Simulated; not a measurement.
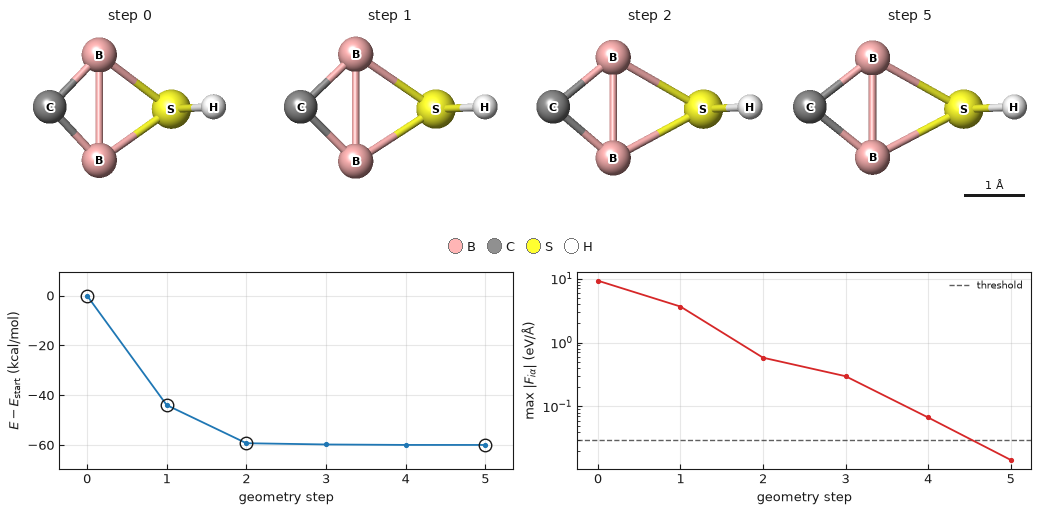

Frames of a relaxation of CHB$_{2}$S (charge +1), marked on the history of the run. The picture is a ball-and-stick view, seen face on.



The calculation used RKS PBE-D4/def2-SVP. (force threshold 0.03 eV/Å; at most 250 steps)

Q: What happens along the run?

A: The largest move after the best rigid fit is that of the H atom, 0.36 Å. By element the largest moves are H 0.36 Å, C 0.33 Å, S 0.21 Å, B 0.12 Å. Among the contacts that change: C–S 2.331 → 2.815 Å, B–S 1.671 → 1.890 Å, B–C 1.270 → 1.394 Å, B–B 1.762 → 1.658 Å. Among the angles between lasting bonds that change: B–C–B 87.8° → 73.0°, C–B–S 104.0° → 117.3°, B–S–B 63.6° → 52.0°. Over 5 geometry steps the energy falls by 60.0 kcal/mol. The largest force component goes from 9.3 to 0.015 eV/Å. From step 0 to 1: the H atom moves most (0.20 Å), energy −44.0 kcal/mol. From step 1 to 2: the C atom moves most (0.13 Å), energy −15.3 kcal/mol. From step 2 to 5: the H atom moves most (0.07 Å), energy −0.69 kcal/mol.

```tsv
step	E − E(0), kcal/mol	largest force component, eV/Å
0	0.00	9.2642
1	-43.95	3.6505
2	-59.27	0.5788
3	-59.77	0.2971
4	-59.96	0.0672
5	-59.96	0.0146
```

Timing: the run behind this (5 atoms in its input) needed 5.5 s of wall time on 2 threads of Arm Neoverse V2. Launch command: `dft run in.yaml --threads 2 --pin off --events-out ev --progress --plain --max-ram 4352MiB`. The host was shared, so the time is rough. The program was a development build.
